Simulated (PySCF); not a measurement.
```xyz
16

C     0.3153    1.4613    1.0287
Si   -0.1222    0.0108   -0.0973
C    -0.5040   -1.4843    0.9731
C     1.3286   -0.3216   -1.2425
N    -1.5188    0.2848   -1.1073
H    -0.5090    1.6888    1.7240
H     1.2100    1.2399    1.6340
H     0.5234    2.3739    0.4472
H     0.3512   -1.7376    1.6195
H    -0.7397   -2.3621    0.3519
H    -1.3679   -1.2936    1.6306
H     1.1257   -1.1873   -1.8917
H     1.5331    0.5464   -1.8903
H     2.2460   -0.5279   -0.6688
H    -2.4285    0.3513   -0.6620
H    -1.4520    0.9803   -1.8433
```

Geometry: PBE0-D3(BJ)/def2-SVP.

All numbers below come from PySCF 2.14.0, PBE0/pcSseg-1, SCF density, gas phase, non-relativistic.

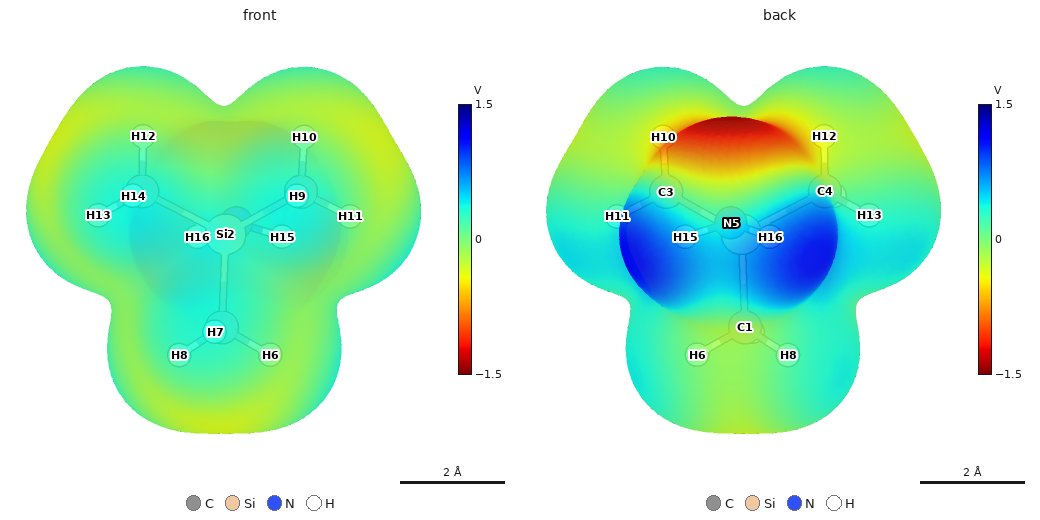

C₃H₁₁NSi (SMILES C[Si](C)(C)N). The electrostatic potential painted on the density surface at 0.001 e/bohr³, seen from the front and from behind; red is negative and blue positive.

> Where is the surface potential most negative and most positive?

The most negative region (about −1.4 V) lies over N5, the most positive (about +1.1 V) over H15 and H16. N5 is a likely acceptor of a hydrogen bond.

> How polar is the molecule by this calculation?

Its dipole moment is 0.93 D.

Time and hardware: the PBE0/pcSseg-1 NMR shielding run behind this (16 atoms in its input) needed 16 s on one thread of Arm Neoverse V2, with a peak memory of 0.77 GiB. The host was shared with other jobs, which can slow a run.
